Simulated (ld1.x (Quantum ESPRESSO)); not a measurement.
Run report: Te, pseudopotential generation (part 2 of 2)

The same run, continued: tellurium (Te, Z = 52), core [Kr] 4d10, reference valence 5s2 5p4, valence charge 6. Method: TM potential, LDA (PZ), fully relativistic, made with ld1.x (Quantum ESPRESSO) 7.5.

## Output of the test run (extracts), continued
```
     ---------------------- Testing the pseudopotential ----------------------

     Te
     dirac relativistic calculation

     atomic number is 52.00   valence charge is  6.00
     dft =PZ   lsd =0 sic =0 latt =0  beta=0.20 tr2=1.0E-14
     mesh =1245 r(mesh) =  99.36066 xmin = -7.00 dx = 0.01250

     n l  j  nl             e AE (Ry)       e PS (Ry)    De AE-PS (Ry)
     1 0 0.5 5S   1( 2.00)       -0.96122       -0.96133        0.00010
     2 1 0.5 5P   1( 1.43)       -0.33478       -0.33486        0.00008
     2 1 1.5 5P   1( 2.87)       -0.27740       -0.27750        0.00010

     eps = 5.4E-15  iter = 12

     Etot =  -13582.444538 Ry,   -6791.222269 Ha, -184798.572250 eV
     Etotps =   -16.350782 Ry,      -8.175391 Ha,    -222.463718 eV
     dEtot_ae =      -0.111904 Ry
     dEtot_ps =      -0.111919 Ry,   Delta E=       0.000015 Ry

     Ekin =       4.889753 Ry,       2.444877 Ha,      66.528479 eV
     Encl =     -31.903207 Ry,     -15.951604 Ha,    -434.065249 eV
     Ehrt =      14.195524 Ry,       7.097762 Ha,     193.139950 eV
     Ecxc =      -3.434160 Ry,      -1.717080 Ha,     -46.724124 eV
     Epseu=      -0.098692 Ry,      -0.049346 Ha,      -1.342774 eV

     ---------------------- End of pseudopotential test ----------------------

     ---------------------- Testing the pseudopotential ----------------------

     Te
     dirac relativistic calculation

     atomic number is 52.00   valence charge is  6.00
     dft =PZ   lsd =0 sic =0 latt =0  beta=0.20 tr2=1.0E-14
     mesh =1245 r(mesh) =  99.36066 xmin = -7.00 dx = 0.01250

     n l  j  nl             e AE (Ry)       e PS (Ry)    De AE-PS (Ry)
     1 0 0.5 5S   1( 2.00)       -3.95111       -3.93184       -0.01927  !
     2 1 0.5 5P   1( 0.00)       -3.15261       -3.13577       -0.01685  !
     2 1 1.5 5P   1( 0.00)       -3.04780       -3.03242       -0.01538  !

     eps = 2.2E-15  iter =  5

     Etot =  -13575.545654 Ry,   -6787.772827 Ha, -184704.708144 eV
     Etotps =    -9.468712 Ry,      -4.734356 Ha,    -128.828387 eV
     dEtot_ae =       6.786980 Ry
     dEtot_ps =       6.770151 Ry,   Delta E=       0.016829 Ry

     Ekin =       1.749058 Ry,       0.874529 Ha,      23.797142 eV
     Encl =     -12.105288 Ry,      -6.052644 Ha,    -164.700833 eV
     Ehrt =       1.916946 Ry,       0.958473 Ha,      26.081373 eV
     Ecxc =      -1.029427 Ry,      -0.514714 Ha,     -14.006069 eV

     ---------------------- End of pseudopotential test ----------------------
```

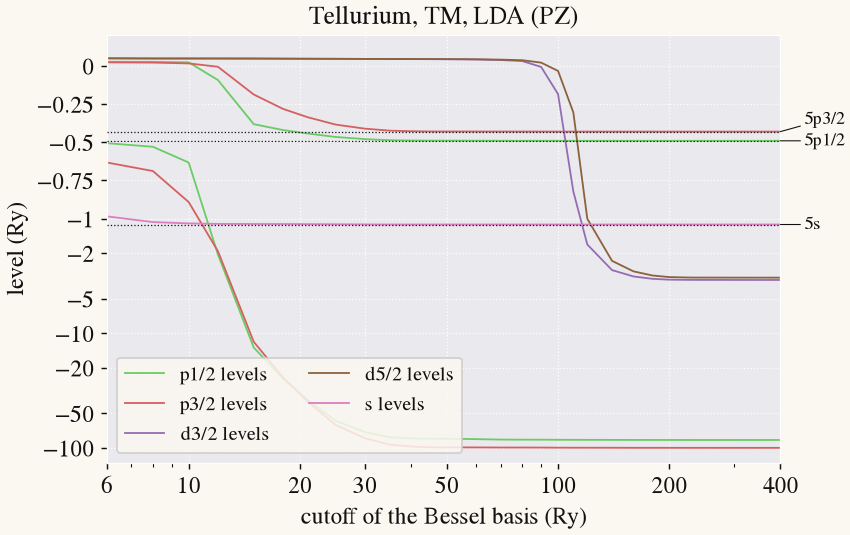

The pseudo-atom Hamiltonian at the reference potential is diagonalised in spherical Bessel functions (20 bohr box) up to the cutoff. Curves: the lowest levels of each channel that holds a bound state. Dotted lines: the all-electron valence levels.

- Ghost states: below the valence levels: p3/2 at -1365.0 eV, p1/2 at -1165.4 eV, d3/2 at -46.8 eV, d5/2 at -44.6 eV. A ghost is a state of the pseudo-atom that lies below a valence level of its channel, or is bound in a channel without one, and matches no all-electron valence level; bound levels above the valence ones can be real empty states. In Ry: p3/2 -100.33, p1/2 -85.65, d3/2 -3.44, d5/2 -3.28.
- All-electron valence levels: 5p1/2: -0.49 Ry; 5p3/2: -0.43 Ry; 5s: -1.13 Ry.
- Onset of the ghost: the lowest p3/2 curve lies clearly below the lowest valence level of its channel already at the lowest cutoff, 6 Ry, and ends at -100.33 Ry.

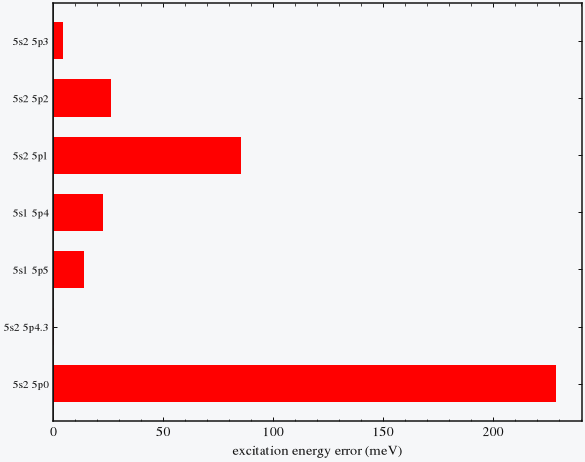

Errors, all-electron minus pseudo, of the energies of valence configurations relative to the unpolarised reference 5s2 5p4.

- Worst configuration: 5s2 5p0 (charge +4): the error is +229 meV on an all-electron energy of +92.34 eV relative to the reference, or 0.25 %. The potential isn't sound: its ghost test gives ghost states below the valence levels: p3/2 at -1365.0 eV, p1/2 at -1165.4 eV, d3/2 at -46.8 eV, d5/2 at -44.6 eV.

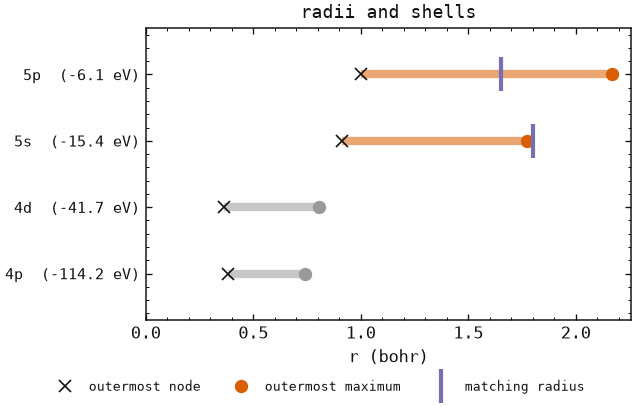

Outer shells of the all-electron reference atom: each bar runs from the outermost node (or the nucleus) to the outermost maximum of u(r); the tick is the radius chosen for the pseudo-wave. Shells without a tick have no pseudo-wave of their own. Levels, nodes and maxima are from ld1.x, scalar-relativistic.

- Radii against the shells: 5s: 1.80 bohr, outside the maximum; 5p: 1.65 bohr, between node and maximum.

Outcome of the run: generated, with a ghost state.

The run behind this took 4.8 s of wall time on one thread (processor not recorded).
